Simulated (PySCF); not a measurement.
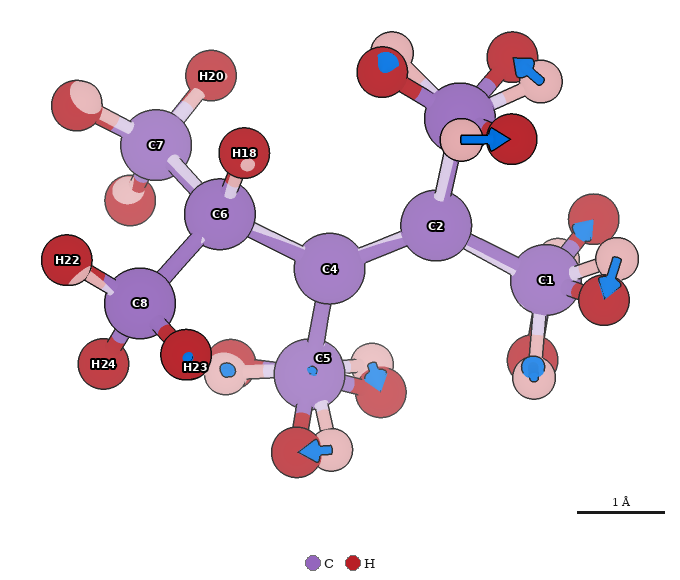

A relaxation of C₈H₁₆. The starting structure is drawn faded, the final one solid; blue arrows show the displacements, at their true length. The two geometries are superimposed by the best rigid fit.

Style: ball-and-stick. Shown from a free direction.

The start comes from GFN2-xTB.

All numbers below come from PBE0-D3(BJ)/def2-SVP geometry optimisation, gas phase (PySCF 2.14.0, density-fitted response routines). 

Which element moves most?

Hydrogen: up to 0.74 Å, against 0.09 Å for carbon.

What happened in the run?

The energy falls by 0.115 eV in 17 geometry steps. Largest force component: 0.78 eV/Å at the start, 0.013 eV/Å at the end. The atom that moves furthest after the best rigid fit is an H atom (0.74 Å). Largest moves by element: H 0.74 Å, C 0.09 Å. Among the contacts that change: C–C 1.334 → 1.352 Å, C–H 1.087 → 1.096 Å, C–C 1.513 → 1.520 Å. Bond angles that change, for instance: C–C–H 111.4° → 114.2°, C–C–C 114.5° → 111.8°, C–C–H 110.7° → 113.2°. Among other motions, groups turn about C–C by about 35°, C–C by about 30°.

The PBE0-D3(BJ)/def2-SVP geometry optimisation behind this (24 atoms in its input) took 4.4 min of wall time on one thread (processor not recorded).
